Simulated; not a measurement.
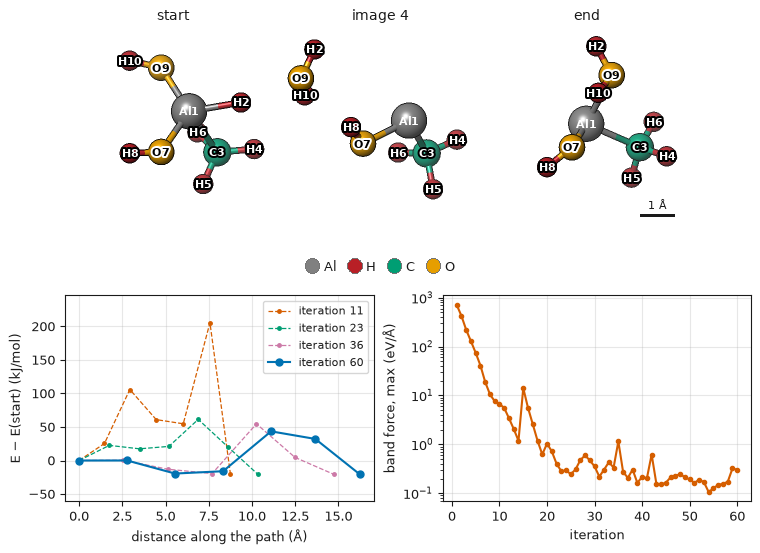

NEB run on CH$_{6}$AlO$_{2}$ (multiplicity 2). Images are numbered from 0 (start) to 6 (end). The plot follows the band through its iterations. Style: ball-and-stick. Shown from a free direction.

Theory: UKS PBE0-D4/def2-SVP. Run with 5 movable images; climbing image; force threshold 0.03 eV/Å; iteration limit 60; starting path through a guess of the saddle point.

How did the profile develop, and is the result final?

Answer. The result isn't final. The band hadn't converged when the run stopped after 60 iterations. The largest component of the band force went from 720 to 0.3 eV/Å. The barrier read from it is provisional, though the highest image hardly moved in the last two iterations. The first iteration put the highest image at 12187.1 kJ/mol. Relative to the start the highest point is image 4 at +43.5 kJ/mol and the end lies at −20.4 kJ/mol, but the profile dips to −19.4 kJ/mol at image 2 on the way, so there may be an intermediate minimum, or an end is no minimum.

The run took 6.9 min on 4 threads of Arm Neoverse V1, on a shared host, peak memory 0.24 GiB.
